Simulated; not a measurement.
# States layer by layer in N/Zr(0001)

The density of states of N/Zr(0001), projected onto the atoms of each layer (PBE, 6 × 6 k-points in the plane). Symbols along the top name the layers, the dashed line is the Fermi level. The brightest or darkest 1 % of values share one colour.

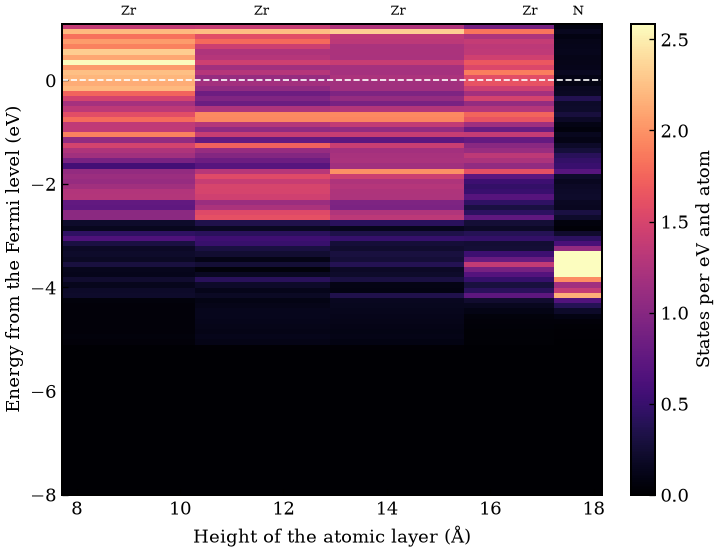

The filled N states in this window gather around −3.7 eV: 82 % of them lie within 0.75 eV of it. Within 1 eV of the Fermi level the Zr layer at 9.0 Å has the most states, 1.88 per eV and atom, and the N layer at 17.7 Å (one atom a cell, where full layers have four) the fewest, 0.15. There is one N atom to 36.1 Å² of surface. N sits on the upper face alone, in fcc hollows; whether it would rather sit elsewhere isn't told here. The lower face is bare. Only some of the empty bands were computed, so the map stops below the last of them and may lack states near its top.

The run (relaxation of atoms and DOS, PBE, Zr16N, 17 atoms, k-mesh 6×6×1, cutoff 420 eV) took 2.7 min on 4 threads of Arm Neoverse V2, shared host.
